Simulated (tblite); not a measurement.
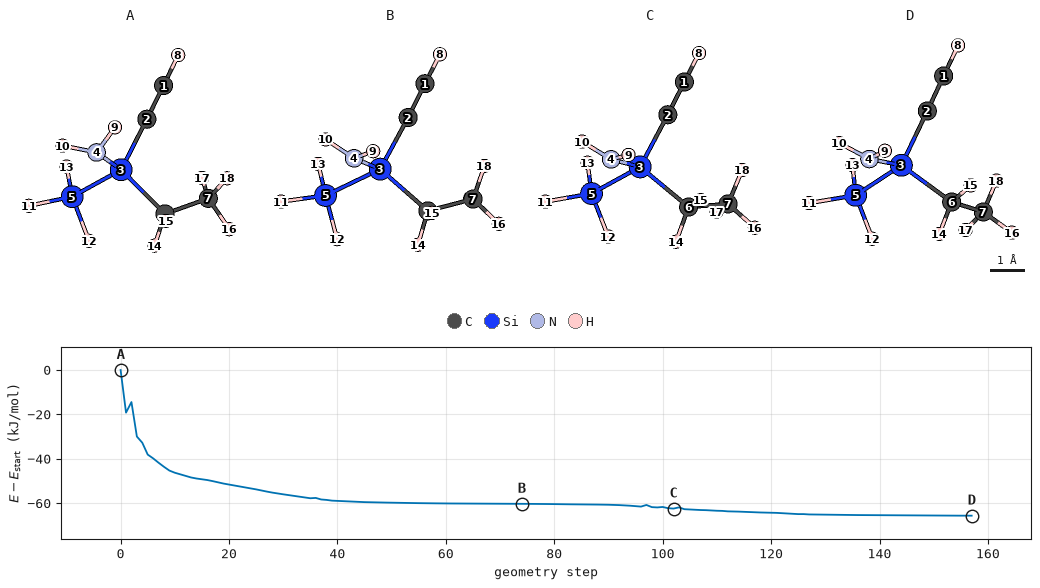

Frames of a relaxation of C$_{4}$H$_{11}$NSi$_{2}$, marked on the history of the run. The picture is a ball-and-stick view, seen face on.

These are results of GFN2-xTB geometry optimisation, gas phase in tblite, not measurements. 

Q: Describe the path.

A: Over 157 geometry steps the energy falls by 65.6 kJ/mol. The atom that moves furthest after the best rigid fit is H17 (1.62 Å). Largest moves by element: H 1.62 Å, C 0.51 Å, N 0.30 Å, Si 0.19 Å. Among the contacts that change: Si3–Si5 2.208 → 2.311 Å, Si3–C6 1.857 → 1.911 Å, Si3–N4 1.787 → 1.733 Å, C2–Si3 1.823 → 1.870 Å. Bond angles that change, for instance: Si5–Si3–C6 107.4° → 115.5°, Si3–N4–H9 112.6° → 119.4°, C7–C6–H15 115.5° → 108.9°. Among other motions, groups turn about Si3–C6 by about 55°, Si3–N4 by about 30°, C6–C7 by about 25°. Cost: 2.1 s on 1 thread of Arm Neoverse N1, with other jobs on the host. From step 0 to 74: H9 moves most (0.74 Å), energy −60.2 kJ/mol. From step 74 to 102: H17 moves most (0.56 Å), energy −2.14 kJ/mol. From step 102 to 157: H18 moves most (0.65 Å), energy −3.19 kJ/mol.

```
step  E − E(0), kJ/mol
   0              0.00
   1            -19.18
   2            -14.41
   3            -29.93
   4            -32.72
   5            -38.06
   6            -39.76
   7            -41.72
   8            -43.56
   9            -45.26
  10            -46.23
  18            -50.59
  25            -53.72
  33            -56.97
  41            -59.05
  49            -59.67
  56            -59.94
  64            -60.11
  72            -60.20
  80            -60.37
  87            -60.56
  95            -61.30
 103            -61.83
 111            -63.41
 118            -64.12
 126            -64.86
 134            -65.24
 142            -65.42
 149            -65.54
 157            -65.56
```
